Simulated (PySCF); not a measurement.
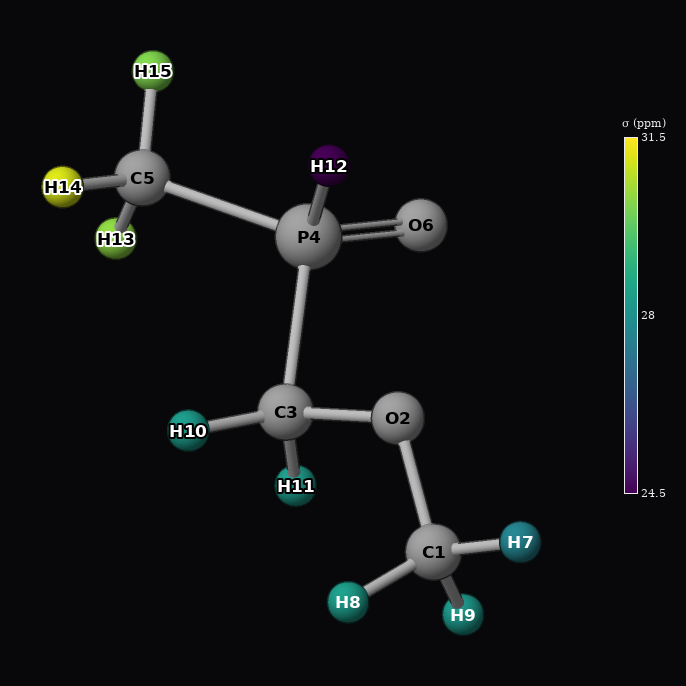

Atoms are coloured by their isotropic NMR shieldings (H only, the others grey). Geometry: an end point of a reaction path computed with GFN2-xTB. Properties computed with GIAO PBE0/pcSseg-1 NMR shielding, non-relativistic, gas phase (PySCF 2.14.0).

Give the isotropic NMR shieldings of the H atoms atom by atom.

| atom | σ (ppm) |
| --- | --- |
| H7 | 27.63 |
| H8 | 28.35 |
| H9 | 28.24 |
| H10 | 28.27 |
| H11 | 28.34 |
| H12 | 24.51 |
| H13 | 30.30 |
| H14 | 31.09 |
| H15 | 30.14 |

Run time: the PBE0/pcSseg-1 NMR shielding run behind this (15 atoms in its input) took 13 s (wall time) on one thread of AMD EPYC 7R13, with a peak memory of 0.75 GiB. The host was shared with other jobs, which can slow a run.
